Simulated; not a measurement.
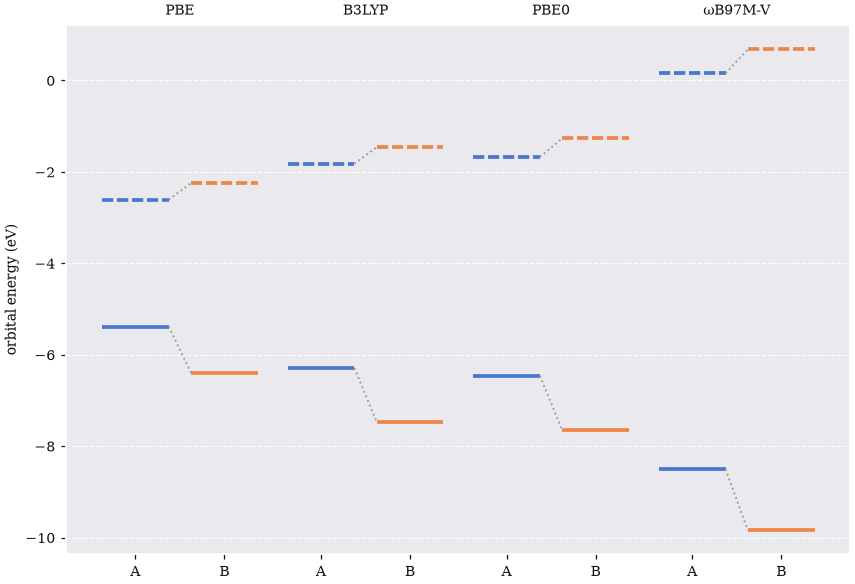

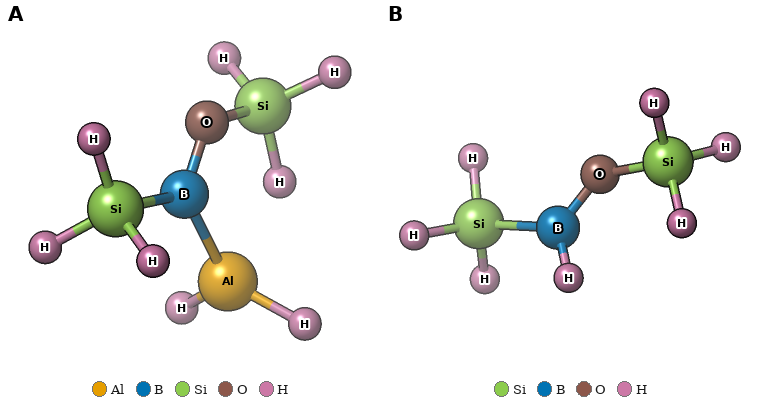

One change: A, AlBSi₂H₈O (SMILES [AlH2][B]([SiH3])O[SiH3]), becomes B, BSi₂H₇O (SMILES [SiH3]BO[SiH3]). AlH₂ on B is replaced by H. HOMO (solid) and LUMO (dashed) computed in def2-TZVPP at PBE0-D4/def2-TZVP geometries, both minima by their frequencies, gas phase. Empty levels above zero depend strongly on the basis.

> What does the change do to HOMO and LUMO?

PBE: the HOMO falls by 1.01 eV, the LUMO rises by 0.36 eV, and the separation goes from 2.77 to 4.15 eV. B3LYP: the HOMO falls by 1.18 eV, the LUMO rises by 0.36 eV, and the separation goes from 4.47 to 6.00 eV. PBE0: the HOMO falls by 1.19 eV, the LUMO rises by 0.41 eV, and the separation goes from 4.79 to 6.39 eV. ωB97M-V: the HOMO falls by 1.34 eV, the LUMO rises by 0.53 eV, and the separation goes from 8.66 to 10.52 eV.

> Do the functionals agree on the effect?

They agree on the direction for both levels; the HOMO shift lies between −1.34 and −1.01 eV and the LUMO shift between 0.36 and 0.53 eV, while the separations themselves differ by up to 6.4 eV between functionals.

Known limits of this run: one conformer of each flexible molecule.
